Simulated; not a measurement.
## λ, α²F and ρ(T) of ZrNb2 in the C11b ordering

How good a conductor is ZrNb2 in the C11b ordering when only phonons scatter, and how much computing does the answer need?

Main program and level: unnamed code; DFT LDA, scalar-relativistic, plane waves, PAW, in the first sound run; inputs show where later runs differ.

The structure was built from a prototype and need not be the compound's stable phase.

### 1. Set-up

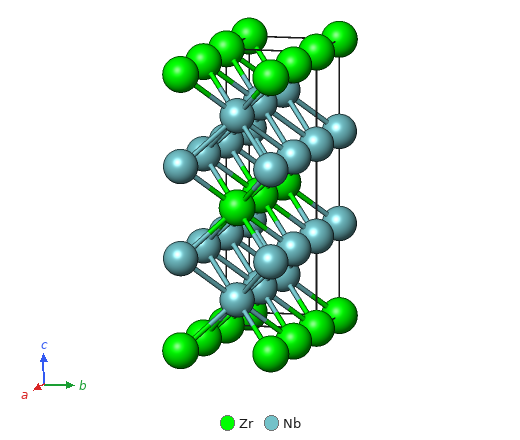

Start, viewed slightly off an axis; zirconium green, niobium teal. 3×1×1 cells are drawn. This picture shows the conventional cell, with its axes. Some periodic images of atoms are drawn too.

### 2. Rough relaxation

The start is far from rest, so a relaxation with loose thresholds does the first part.

The input, input.yaml:

```yaml
crystal:
  lattice:
    - [3.40433, 0.0, 0.0]
    - [0.0, 3.40433, 0.0]
    - [1.70217, 1.70217, 5.1065]
  atoms:
    - { symbol: Zr, position: [0.0, 0.0, 0.0] }
    - { symbol: Nb, position: [0.66666667, 0.66666667, 0.66666667] }
    - { symbol: Nb, position: [0.33333333, 0.33333333, 0.33333333] }
kpoints:
  mp_grid: { grid: [6, 6, 6] }
hamiltonian:
  xc: lda
scf:
  occupations: { method: gaussian, width: 0.1 }
output:
  forces: true
  stress: true
  eigenvalues: true
relax:
  adjacent_minimum: "off"
  f_tol: 0.05
  max_steps: 80
  cell: { stress_tol: 0.5 }
```

Started as:

```
> dft run input.yaml --threads 4 --pin off --max-ram 8192MiB --backend cpu --events-out ev --progress --plain --runs-dir out
```

Numbers of over 12 decimals in the logs are rounded to 6 here.

Log:

```text
The last accepted step is kept in <dir> (removed where the run ends without a failure and the disk answers)
Engine: dft, aarch64-unknown-linux-gnu
Pseudopotentials: kind: paw
Pseudopotential: Zr, paw, valence charge 12, recommended cutoff 420 eV (normal), Zr.paw
Pseudopotential: Nb, paw, valence charge 13, recommended cutoff 420 eV (normal), Nb.paw
Functional definition: SPW92
  exchange = slater_x
  correlation = pw_c
Crystal: 3 atoms, lattice volume = 59.182 Å³
Basis set: ecut = 420 eV, 1169 PW (Γ)
Bands: 23, of which v1, the nominal top of the filled ones, is band 19 counted from 1 (18 counted from 0)
Symmetry: 16 space group operations
Space group: I4/mmm (ITA 139), of the structure as read, at distance tolerance 3.9e-5 Å
k-points: 30 of 216
Non-local potential: Zr, projectors of the file, l = 0: 3, l = 1: 2, l = 2: 2, l = 3: 2
Non-local potential: Nb, projectors of the file, l = 0: 3, l = 1: 2, l = 2: 2, l = 3: 1
PAW form: soft (Blöchl's): semilocal exchange-correlation on the pseudo side does not see the compensation charge
PAW frozen core: Zr, regenerated for the run's functional, and the local potential with it (the file was generated under x = pbe(κ = 0.804, μ = 0.219515), c = pbe(β = 0.066725))
PAW frozen core: Nb, regenerated for the run's functional, and the local potential with it (the file was generated under x = pbe(κ = 0.804, μ = 0.219515), c = pbe(β = 0.066725))
PAW one-centre angular grid: Zr, 590 points (default); XC on 64 Gauss nodes
PAW one-centre angular grid: Nb, 590 points (default); XC on 64 Gauss nodes
Initial density: superposition of atomic densities (neutral atoms: chi_scale 0, normalization atom), corrected by the library's trained network
Initial wavefunctions: pseudopotential atomic-orbital guess
Functional: x = slater, c = lda
SCF iter   1: F=—  HF=-12962.220569 eV  |F-HF|=—  |Δ(HF+E_count)|=         —  Δρ=5.89e-3  dr2=2.30e-2  ethr=1.77e-3  ⟨swp⟩=4.4  Hψ=2638  notcnv=0
preconditioner: auto → Kerker (q_TF=auto, 2.534 Å⁻¹)  [metal: Δε(μ)=0.040 eV  Ē_g=3.157 eV  σ=0.100 eV  W_gap=0.22  n_scr=12 (ndim 8)  ℏωp=18.1 eV  f_vac=0.000  D(μ)=7.28/eV (n_scr^D=118)]
SCF iter   2: F=—  HF=-12962.219444 eV  |F-HF|=—  |Δ(HF+E_count)|=   1.13e-3  Δρ=3.24e-3  dr2=5.28e-3  ethr=6.05e-5  ⟨swp⟩=1.4  Hψ=963  notcnv=0
SCF iter   3: F=—  HF=-12962.218893 eV  |F-HF|=—  |Δ(HF+E_count)|=   5.51e-4  Δρ=3.73e-4  dr2=6.44e-5  ethr=1.39e-5  ⟨swp⟩=2.1  Hψ=864  notcnv=0
SCF iter   4: F=—  HF=-12962.218888 eV  |F-HF|=—  |Δ(HF+E_count)|=   4.97e-6  Δρ=6.52e-5  dr2=2.73e-6  ethr=1.69e-7  ⟨swp⟩=2.1  Hψ=1114  notcnv=0
iter 5 did not close the SCF: its close was put off for the readings that it lacked (scf_convergence_deferred on its scf_iter line)
SCF iter   5: F=-12962.218888 eV  HF=-12962.218888 eV  |F-HF|=4.43e-8  |Δ(HF+E_count)|=   3.84e-7  Δρ=1.37e-5  dr2=8.69e-8  ethr=7.19e-9  ⟨swp⟩=2.0  Hψ=919  notcnv=0
SCF iter   6: F=-12962.218888 eV  HF=-12962.218888 eV  |F-HF|=1.08e-9  |Δ(HF+E_count)|=   1.64e-8  Δρ=2.11e-6  dr2=2.54e-9  ethr=2.29e-10  ⟨swp⟩=2.6  Hψ=2531  notcnv=0
SCF 1 converged in 6 iterations: F = -12962.218888 eV  dr2 = 2.54e-9
  greatest PAW one-centre occupation: 0.998 electrons in one spin orbital (limit 2), on the Zr atom at site 0 (counted from 0), in its partial waves of l = 0
relax step   1: F+E_penalty+E_count = -12962.21888755 eV  Δ(F+E_penalty+E_count) = +0.000e0 eV  max|allowed force component| = 1.331e0 eV/Å  Δτ_max = 0.0000 Å  P = -10.677 GPa  Ω = 59.182 Å³  (6 SCF iters, dr2 threshold 1.00e-7 eV, accepted)
Crystal: 3 atoms, lattice volume = 51.613 Å³
Basis set: ecut = 420 eV, 989 PW (Γ)
Initial density: handed on by an earlier stage of this run
Initial wavefunctions: those handed on with the density
iter 1 solved again at ethr=2.41e-3 eV; its pass at ethr=3.10e-3 eV (dr2=9.15e-1 eV) is discarded
SCF iter   1: F=—  HF=-12962.448344 eV  |F-HF|=—  |Δ(HF+E_count)|=         —  Δρ=2.81e-2  dr2=9.38e-1  ethr=2.41e-3  ⟨swp⟩=1.0  Hψ=4167  notcnv=0
preconditioner: auto → Kerker (q_TF=auto, 2.593 Å⁻¹)  [metal: Δε(μ)=0.020 eV  Ē_g=3.720 eV  σ=0.100 eV  W_gap=0.11  n_scr=12 (ndim 8)  ℏωp=19.3 eV  f_vac=0.000  D(μ)=3.71/eV (n_scr^D=32)]
SCF iter   2: F=—  HF=-12962.327240 eV  |F-HF|=—  |Δ(HF+E_count)|=   1.21e-1  Δρ=1.32e-2  dr2=1.11e-1  ethr=2.41e-3  ⟨swp⟩=2.1  Hψ=886  notcnv=0
SCF iter   3: F=—  HF=-12962.305133 eV  |F-HF|=—  |Δ(HF+E_count)|=   2.21e-2  Δρ=4.60e-3  dr2=1.11e-2  ethr=2.92e-4  ⟨swp⟩=1.3  Hψ=772  notcnv=0  defer=1
SCF iter   4: F=—  HF=-12962.302182 eV  |F-HF|=—  |Δ(HF+E_count)|=   2.95e-3  Δρ=5.63e-4  dr2=1.83e-4  ethr=2.93e-5  ⟨swp⟩=2.2  Hψ=915  notcnv=0  defer=1
SCF iter   5: F=—  HF=-12962.302160 eV  |F-HF|=—  |Δ(HF+E_count)|=   2.23e-5  Δρ=1.09e-4  dr2=5.33e-6  ethr=4.82e-7  ⟨swp⟩=2.1  Hψ=872  notcnv=0  defer=1
SCF iter   6: F=-12962.302159 eV  HF=-12962.302159 eV  |F-HF|=6.05e-8  |Δ(HF+E_count)|=   4.85e-7  Δρ=1.59e-5  dr2=1.39e-7  ethr=7.89e-10  ⟨swp⟩=6.5  Hψ=3345  notcnv=0
SCF 2 converged in 6 iterations: F = -12962.302159 eV  dr2 = 1.39e-7
relax step   2: F+E_penalty+E_count = -12962.30215934 eV  Δ(F+E_penalty+E_count) = -8.327e-2 eV  max|allowed force component| = 1.393e0 eV/Å  Δτ_max = 0.1880 Å  P = +14.779 GPa  Ω = 51.613 Å³  energy of the carried Pulay correction = +8.015e-4 eV  (6 SCF iters, dr2 threshold 3.00e-7 eV, accepted)
Crystal: 3 atoms, lattice volume = 55.782 Å³
Basis set: ecut = 420 eV, 1109 PW (Γ)
iter 1 solved again at ethr=7.23e-4 eV; its pass at ethr=3.10e-3 eV (dr2=2.75e-1 eV) is discarded
SCF iter   1: F=—  HF=-12962.585604 eV  |F-HF|=—  |Δ(HF+E_count)|=         —  Δρ=1.47e-2  dr2=2.73e-1  ethr=7.23e-4  ⟨swp⟩=1.0  Hψ=4185  notcnv=0
preconditioner: auto → Kerker (q_TF=auto, 2.559 Å⁻¹)  [metal: Δε(μ)=0.019 eV  Ē_g=3.388 eV  σ=0.100 eV  W_gap=0.11  n_scr=12 (ndim 8)  ℏωp=18.6 eV  f_vac=0.000  D(μ)=4.96/eV (n_scr^D=62)]
SCF iter   2: F=—  HF=-12962.553180 eV  |F-HF|=—  |Δ(HF+E_count)|=   3.24e-2  Δρ=6.61e-3  dr2=2.38e-2  ethr=7.19e-4  ⟨swp⟩=2.0  Hψ=878  notcnv=0
SCF iter   3: F=—  HF=-12962.548282 eV  |F-HF|=—  |Δ(HF+E_count)|=   4.90e-3  Δρ=2.79e-3  dr2=4.81e-3  ethr=6.27e-5  ⟨swp⟩=1.3  Hψ=700  notcnv=0
SCF iter   4: F=—  HF=-12962.547137 eV  |F-HF|=—  |Δ(HF+E_count)|=   1.15e-3  Δρ=3.40e-4  dr2=5.25e-5  ethr=1.27e-5  ⟨swp⟩=2.1  Hψ=803  notcnv=0
SCF iter   5: F=—  HF=-12962.547127 eV  |F-HF|=—  |Δ(HF+E_count)|=   9.74e-6  Δρ=6.00e-5  dr2=4.21e-6  ethr=1.38e-7  ⟨swp⟩=2.0  Hψ=897  notcnv=0
SCF iter   6: F=-12962.547126 eV  HF=-12962.547127 eV  |F-HF|=7.22e-10  |Δ(HF+E_count)|=   3.77e-7  Δρ=7.74e-6  dr2=1.75e-8  ethr=7.89e-10  ⟨swp⟩=3.4  Hψ=2871  notcnv=0
SCF 3 converged in 6 iterations: F = -12962.547126 eV  dr2 = 1.75e-8
relax step   3: F+E_penalty+E_count = -12962.54712650 eV  Δ(F+E_penalty+E_count) = -2.450e-1 eV  max|allowed force component| = 3.279e-1 eV/Å  Δτ_max = 0.0888 Å  P = -1.861 GPa  Ω = 55.782 Å³  energy of the carried Pulay correction = +3.469e-4 eV  (6 SCF iters, dr2 threshold 3.00e-7 eV, accepted)
[...]
relax step   4: F+E_penalty+E_count = -12962.55826027 eV  Δ(F+E_penalty+E_count) = -1.113e-2 eV  max|allowed force component| = 9.542e-2 eV/Å  Δτ_max = 0.0192 Å  P = +0.059 GPa  Ω = 55.254 Å³  energy of the carried Pulay correction = +4.026e-4 eV  (5 SCF iters, dr2 threshold 3.00e-7 eV, accepted)
[...]
relax step   5: F+E_penalty+E_count = -12962.55942886 eV  Δ(F+E_penalty+E_count) = -1.169e-3 eV  max|allowed force component| = 2.432e-2 eV/Å  Δτ_max = 0.0089 Å  P = +0.123 GPa  Ω = 55.317 Å³  energy of the carried Pulay correction = +3.960e-4 eV  (5 SCF iters, dr2 threshold 3.00e-7 eV, accepted)
Initial wavefunctions: pseudopotential atomic-orbital guess (no wavefunctions were taken with the density)
iter 1 solved again at ethr=6.22e-8 eV; its pass at ethr=3.10e-3 eV (dr2=2.36e-5 eV) is discarded
SCF iter   1: F=—  HF=-12962.559085 eV  |F-HF|=—  |Δ(HF+E_count)|=         —  Δρ=4.39e-5  dr2=1.06e-7  ethr=6.22e-8  ⟨swp⟩=3.0  Hψ=4647  notcnv=0
preconditioner: auto → Kerker (q_TF=auto, 2.563 Å⁻¹)  [metal: Δε(μ)=0.052 eV  Ē_g=3.432 eV  σ=0.100 eV  W_gap=0.28  n_scr=12 (ndim 8)  ℏωp=18.7 eV  f_vac=0.000  D(μ)=4.94/eV (n_scr^D=62)]
SCF iter   2: F=—  HF=-12962.559085 eV  |F-HF|=—  |Δ(HF+E_count)|=   1.31e-7  Δρ=2.32e-5  dr2=3.05e-8  ethr=2.78e-10  ⟨swp⟩=2.0  Hψ=1046  notcnv=0
SCF iter   3: F=-12962.559085 eV  HF=-12962.559085 eV  |F-HF|=5.42e-10  |Δ(HF+E_count)|=   3.51e-8  Δρ=9.04e-7  dr2=7.33e-10  ethr=7.89e-12  ⟨swp⟩=3.4  Hψ=2772  notcnv=0
SCF 6 converged in 3 iterations: F = -12962.559085 eV  dr2 = 7.33e-10
relax step   6: F+E_penalty+E_count = -12962.55908531 eV  Δ(F+E_penalty+E_count) = +3.435e-4 eV  max|allowed force component| = 2.430e-2 eV/Å  Δτ_max = 0.0000 Å  P = +0.120 GPa  Ω = 55.317 Å³  stress off target by 1.32e-1 GPa  SCF on the basis re-selected at this cell (its energy is not comparable with the rows above)  (3 SCF iters)
basis re-selected at this cell: Δ(F+E_penalty+E_count) = +3.435e-4 eV, ΔP = -0.004 GPa vs the last step (what re-selecting the basis moved, of the pressure what is left beyond the Pulay correction that the steps carried, after the strain that the cell walked since its last selection, with what the two solves' SCF thresholds leave and, on support functions, any second-order correction that the steps lacked; it is no m [...]
SCF converged after 3 iterations
Free energy (F): -12962.559085 eV
Harris-Foulkes:  -12962.559085 eV  (|F-HF|=5.42e-10)
Internal energy: -12962.534408 eV  (E = F + TS)
E sigma→0 (E₀):  -12962.546747 eV
Entropy (-TS):   -0.024677 eV (-8.226 meV/atom)
Fermi energy:    17.261202 eV
--- Per-component energies (eV) ---
  E_band       = -198.080215
  E_kinetic    = 1131.332422
  E_local      = -1993.276114  (includes V_loc(G=0)·N_el)
  E_nonlocal   = 335.921408
  E_hartree    = 626.996598
  E_xc         = -511.514042
  E_vxc        = -618.750710  (∫ρ·V_xc dr)
  E_paw        = -8780.617274  (= ΣΔE_a)
  E_vpaw       = -307.300056  (= ΣTr[D̂ρ^β])
  E_aug_tail   = 0.000034  (compensation charges beyond the density's cutoff)
  E_ewald      = -3772.599230
  E_core_change = 1.221790  (= ΣΔE_core)
  E_smearing   = -0.024677  (= −TS)
  E_closure    = -0.000000  (closes the sum)
  Σ components = -12962.559085   (vs F -12962.559085, Δ=0.00e0)
--- Forces (eV/Å), atoms counted from 1 ---
  atom   1  Zr     0.00000000     0.00000000     0.00000000
  atom   2  Nb    -0.00000001    -0.00000001    -0.02429746
  atom   3  Nb     0.00000001     0.00000001     0.02429746
  max |Σ_I F_I| component: 6.94e-18 eV/Å
--- Stress (GPa, compression-positive) ---
        0.113157       0.000000       0.000000
        0.000000       0.113157       0.000000
        0.000000       0.000000       0.132218
  P = ⅓ Tr σ = 0.1195 GPa (1.195 kbar)
--- Band table (eV; the first three rows and the last of 30) ---
  k-point 0: bands = [... 15 lower, 15.0069, 15.4420, 17.6343, 17.8095, 17.8095, 19.4138, 19.4138, 20.1771]
  k-point 1: bands = [... 15 lower, 15.0829, 15.9266, 17.7061, 17.7907, 17.7907, 18.7907, 18.7907, 20.3459]
  k-point 2: bands = [... 15 lower, 14.4499, 16.9033, 17.7787, 17.7787, 17.8777, 18.2009, 18.2009, 19.3770]
  k-point 29: bands = [... 15 lower, 15.7052, 16.2015, 16.2105, 16.6551, 18.3789, 19.3059, 20.5602, 20.8554]
--- Relaxed structure (5 steps of the walk, 5 accepted, 1 SCFs on fresh bases) ---
  F+E_penalty+E_count = -12962.55908531 eV   max|allowed force component| = 2.430e-2 eV/Å   (the final SCF, on the basis selected at the relaxed cell)
  cell:  # Å, volume = 55.3171 Å³
    - [3.308693, -3.964997870359226e-13, -1.6198437063081725e-6]
    - [-3.9649978694628256e-13, 3.308693, -1.6198437063039653e-6]
    - [1.654349, 1.654349, 5.052968]
  atoms:
    - { symbol: Zr, position: [4.529449686137172e-19, 4.529485323053442e-19, -9.05890388575927e-19] }
    - { symbol: Nb, position: [0.679130, 0.679130, 0.641741] }
    - { symbol: Nb, position: [0.320870, 0.320870, 0.358259] }
```

Elapsed: 3.6 s, on 4 threads of Arm Neoverse V2, shared host; peak memory 0.36 GiB.

The steps of the relaxation:

```tsv
step	energy less that of the first step (eV)	largest force component (eV/Å)	pressure (GPa)	volume (Å³)
1	0.0000	1.3313	-10.68	59.18
2	-0.0833	1.3934	14.78	51.61
3	-0.3282	0.3279	-1.86	55.78
4	-0.3394	0.0954	0.06	55.25
5	-0.3405	0.0243	0.12	55.32
6*	-0.3402	0.0243	0.12	55.32
```

Relaxation steps marked * repeat the geometry before them on a plane-wave basis chosen anew for their cell, so energy and pressure can jump there.

Forces are held to the 16 operations that the run works with; a distortion that breaks them can't arise in this run.

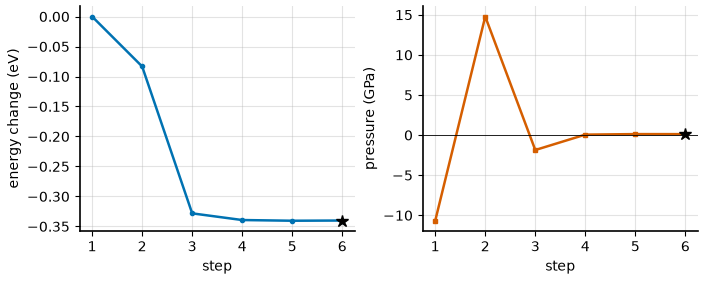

Energy and pressure along the relaxation. Stars mark steps on a basis chosen anew.

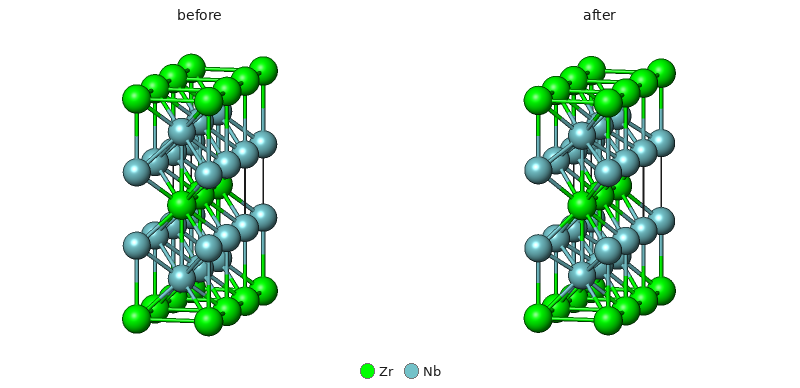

The structure before and after the relaxation, drawn at the same scale.

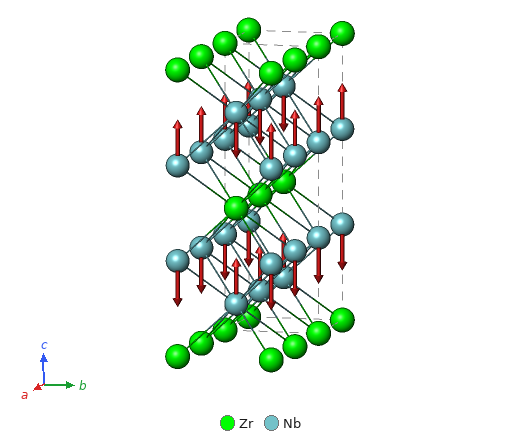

Displacements in the relaxation, exaggerated, measured against the changing cell; the longest in the cell stands for 0.13 Å. 3×1×1 conventional cells are drawn. Some periodic images of atoms are drawn too.

```tsv
conventional cell, symmetrised	before	after	change
a (Å)	3.404	3.309	-2.8 %
b (Å)	3.404	3.309	-2.8 %
c (Å)	10.213	10.106	-1.0 %
volume (Å³/atom)	19.73	18.44	-6.5 %
```

The atoms that moved most (Å, as changes of fractional coordinates times the final cell):

```tsv
atom	dx	dy	dz	length
Nb2	0.000	0.000	-0.126	0.126
Nb3	0.000	0.000	0.126	0.126
```

Final coordinates:

```xyz
3
Lattice="3.3087 0.0000 0.0000 0.0000 3.3087 0.0000 1.6543 1.6543 5.0530" Properties=species:S:1:pos:R:3 pbc="T T T"
Zr    0.0000    0.0000    0.0000
Nb    3.3087    3.3087    3.2427
Nb    1.6543    1.6543    1.8103
```

This step gave:

```yaml
pressure: 0.1195 GPa
volume_per_atom: 18.44 Å³
metallic_on_mesh: yes
gap_on_the_k_mesh: 0 eV
```

The largest force is now 0.024 eV/Å and the largest stress component 0.13 GPa.

### 3. Relaxation

Lattice constant and positions set the bands and the force constants, so the cell is relaxed first.

input.yaml, the sections that differ from step 2:

```yaml
crystal:
  lattice:
    - [3.3086927546, 0.0, -1.6198e-06]
    - [0.0, 3.3086927546, -1.6198e-06]
    - [1.6543488511, 1.6543488511, 5.0529681218]
  atoms:
    - { symbol: Zr, position: [0.0, 0.0, 0.0] }
    - { symbol: Nb, position: [0.6791295212, 0.6791295212, 0.6417409575] }
    - { symbol: Nb, position: [0.3208704788, 0.3208704788, 0.3582590425] }
kpoints:
  mp_grid: { grid: [10, 10, 10] }
relax:
  adjacent_minimum: "off"
  f_tol: 0.005
  max_steps: 80
  cell: { stress_tol: 0.05 }
# hamiltonian, scf, output: as in step 2
```

Log:

```text
[the first part of the log is left out]
  E_paw        = -8780.577302  (= ΣΔE_a)
  E_vpaw       = -307.259092  (= ΣTr[D̂ρ^β])
  E_aug_tail   = 0.000034  (compensation charges beyond the density's cutoff)
  E_ewald      = -3767.122209
  E_core_change = 1.221790  (= ΣΔE_core)
  E_smearing   = -0.024209  (= −TS)
  E_closure    = 0.000000  (closes the sum)
  Σ components = -12962.560290   (vs F -12962.560290, Δ=0.00e0)
--- Forces (eV/Å), atoms counted from 1 ---
  atom   1  Zr    -0.00000000     0.00000000     0.00000000
[...]
P = ⅓ Tr σ = -0.0001 GPa (-0.001 kbar)
--- Band table (eV; the first three rows and the last of 102) ---
[...]
--- Relaxed structure (5 steps of the walk, 4 accepted, 1 SCFs on fresh bases) ---
[...]
cell:  # Å, volume = 55.4833 Å³
    - [3.313005, -3.9702238986913047e-13, -1.6219354794505298e-6]
    - [-3.970223898691538e-13, 3.313005, -1.6219354794505774e-6]
    - [1.656505, 1.656505, 5.054961]
  atoms:
    - { symbol: Zr, position: [0, 0, 0] }
    - { symbol: Nb, position: [0.679827, 0.679827, 0.640347] }
    - { symbol: Nb, position: [0.320173, 0.320173, 0.359653] }
```

Run time: 8.7 s. Hardware: 4 threads; peak memory 0.44 GiB; 33 s of CPU time.

Step by step:

```tsv
step	energy less that of the first step (eV)	largest force component (eV/Å)	pressure (GPa)	volume (Å³)
1	0.0000	0.0661	0.27	55.32
2	0.0003	0.0445	-0.55	55.74
3	-0.0005	0.0144	0.27	55.39
4	-0.0006	0.0047	-0.14	55.53
5	-0.0006	0.0003	0.00	55.48
6	-0.0006	0.0002	0.00	55.48
```

The log counts 1 steps on a newly chosen plane-wave basis, not all of them marked here; energy and pressure can jump at such steps. Relaxation step 2 was tried and not accepted.

```tsv
conventional cell, symmetrised	before	after	change
a (Å)	3.309	3.313	+0.1 %
b (Å)	3.309	3.313	+0.1 %
c (Å)	10.106	10.110	+0.0 %
volume (Å³/atom)	18.44	18.49	+0.3 %
```

The relaxed structure:

```xyz
3
Lattice="3.3130 0.0000 0.0000 0.0000 3.3130 0.0000 1.6565 1.6565 5.0550" Properties=species:S:1:pos:R:3 pbc="T T T"
Zr    0.0000    0.0000    0.0000
Nb    3.3130    3.3130    3.2369
Nb    1.6565    1.6565    1.8180
```

This step gave:

```
pressure        : -6.86e-5 GPa
volume per atom : 18.49 Å³
```

The largest force is now 2.1e-4 eV/Å and the largest stress component 0.0019 GPa.

(Part 1 of 4 ends here.)

[Logs are printed without paths, hosts, clocks, repeated set-up lines and the standing remarks that a program may print on its own settings, such as how far it seeks lower states.]

[Hosts, paths, dates, database ids (printed as entryN), source tags and the programs' standing remarks are cut or masked in the printed files.]
